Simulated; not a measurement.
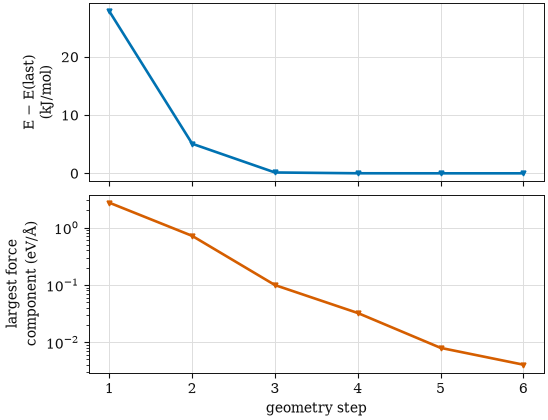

History of a geometry optimisation. CH$_{5}$B; RKS PBE0-D4/def2-TZVP.

The optimisation met its thresholds at geometry 6, counting the start as the first. The energy fell by about 28 kJ/mol from the first step to the last. The largest force on an atom goes from about 2.7 eV/Å at the start to 4 × 10⁻³ eV/Å at the end.

Cost: the PBE0-D4/def2-TZVP relaxation behind this (7 atoms in its input) needed 6 s of wall time on 2 threads (processor not recorded). The program was a development build.
